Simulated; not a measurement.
# The crystal structure of SiC

SiC in the cubic space group Pm3̄m; a = 2.622 Å. Cell and atoms were relaxed with PBEsol.

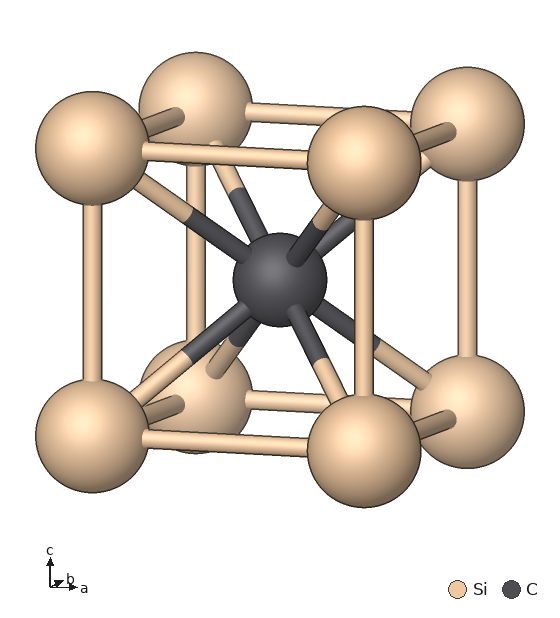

An atom on a face belongs half to this cell, one on an edge a quarter and one at a corner an eighth, since the neighbouring cells share it. That gives:

| element | place | drawn | share of each | atoms |
| --- | --- | --- | --- | --- |
| Si | at a corner | 8 | 1/8 | 1 |
| C | inside | 1 | 1 | 1 |

So the cell holds 1 Si and 1 C, which is one formula unit of SiC.

Its volume is 18.03 Å³ and the atoms in it weigh 40.10 u, so the density is 40.10 × 1.6605 / 18.03 = 3.69 g/cm³.

This arrangement was built for the calculation; it isn't taken from a measured crystal.

Cost of the run (cell relaxation, PBEsol, SiC, 2 atoms, k-mesh 16×16×16, cutoff 1115.7 eV): 5.9 s of wall time on 4 threads of Arm Neoverse V1, shared host.
